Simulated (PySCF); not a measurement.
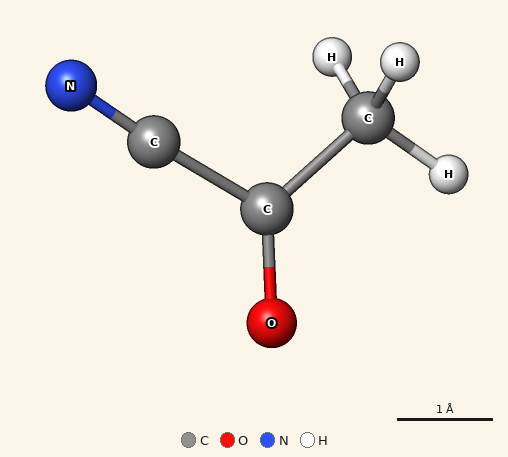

C₃H₃NO, before the relaxation. Style: ball-and-stick. Shown from a free direction.

The start comes from GFN2-xTB. Its atoms were then displaced at random by about 0.01 Å.

The calculation used PySCF, PBE0-D3(BJ)/def2-TZVP geometry optimisation, gas phase.

```xyz
8

C    -0.9047   -0.2324    0.1148
C     0.3003    0.6361   -0.0372
O     0.3155    1.8399   -0.0401
C     1.5427   -0.1665   -0.1941
N     2.4372   -0.8302   -0.3213
H    -0.8240   -0.8549    0.9740
H    -1.0255   -0.8424   -0.7686
H    -1.7863    0.4312    0.2203
```

Q: What does the optimiser find from here?

A: Over 7 geometry steps the energy falls by 9.58 kJ/mol. The atom that moves furthest after the best rigid fit is N5 (0.071 Å). Largest moves by element: N 0.071 Å, O 0.056 Å, H 0.044 Å, C 0.041 Å. Near-neighbour distances that change, for instance: C1–H6 1.064 → 1.094 Å, C4–N5 1.121 → 1.150 Å, C1–H8 1.108 → 1.088 Å, C1–H7 1.080 → 1.093 Å. Bond angles that change, for instance: H6–C1–H7 109.8° → 106.9°, C1–C2–C4 111.8° → 114.6°, C2–C4–N5 176.3° → 178.7°.

History of the run:

```json
{"step": "0", "E − E(0), kJ/mol": "0.00"}
{"step": "1", "E − E(0), kJ/mol": "-7.11"}
{"step": "2", "E − E(0), kJ/mol": "-8.27"}
{"step": "3", "E − E(0), kJ/mol": "-8.98"}
{"step": "4", "E − E(0), kJ/mol": "-9.36"}
{"step": "5", "E − E(0), kJ/mol": "-9.52"}
{"step": "6", "E − E(0), kJ/mol": "-9.57"}
{"step": "7", "E − E(0), kJ/mol": "-9.58"}
```

The structure at the end:

```xyz
8

C    -0.9369   -0.2083    0.1079
C     0.2999    0.6154   -0.0313
O     0.3499    1.8128   -0.0054
C     1.5422   -0.1663   -0.2102
N     2.4938   -0.7970   -0.3483
H    -0.8543   -0.8384    0.9983
H    -1.0344   -0.8804   -0.7488
H    -1.8050    0.4431    0.1854
```

After the run, drawn alike:

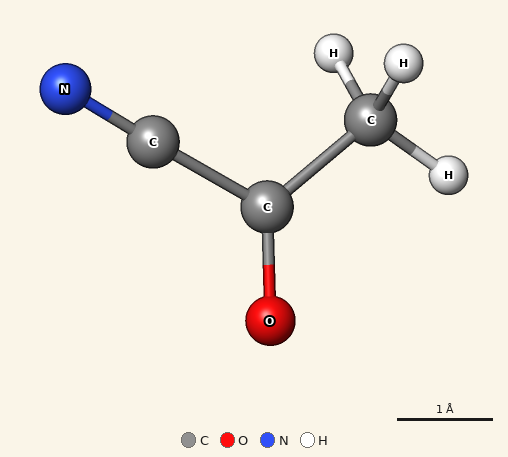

The PBE0-D3(BJ)/def2-TZVP geometry optimisation behind this (8 atoms in its input) took 2 min (wall time) on one thread of Arm Neoverse N1, with a peak memory of 0.69 GiB. The host was shared with other jobs.
